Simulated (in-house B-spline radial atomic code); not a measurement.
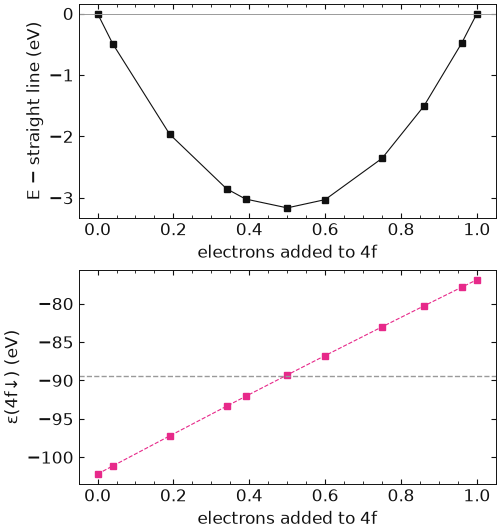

The calculation used an in-house B-spline radial code at this level: scalar-relativistic (spin-free one-electron X2C) LDA (Slater, PW92), spin-polarised, spherical fractional occupations, Fermi nucleus, basis-set limit. The occupation of the 4f shell is varied from W⁵⁺ ([Xe] 4f13 5d2 (high spin)) to W⁴⁺ ([Xe] 4f14 5d2 (high spin)), with spherical fractional occupations. The plot shows the total energy less the straight line between the end points, and the eigenvalue of 4f↓ (the dashed line is minus the energy to take the whole electron out).

Describe the curve.

Answer. The curve is convex (below the straight line), with the largest deviation among the points computed, −3.16 eV, at 0.5. The end points differ by 89.4 eV, the energy to take the electron out. The eigenvalue, which is the slope of the energy (Janak's theorem), moves from −102.2 eV at 0 to −76.9 eV at 1; for a straight line it would stay constant, and a parabola would sag by an eighth of this change, scaled to a whole electron, 3.16 eV. Convexity is the mark of the delocalisation error, which puts fractional charges too low; for p, d and f shells the spherical spreading of the fraction adds to it. The shell lies under occupied ones, so the straight line is a guide here rather than an exact condition.

Cost: 11 timed runs behind this took 0.14 to 0.24 s of wall time each (median 0.16 s), on one thread (processor not recorded).
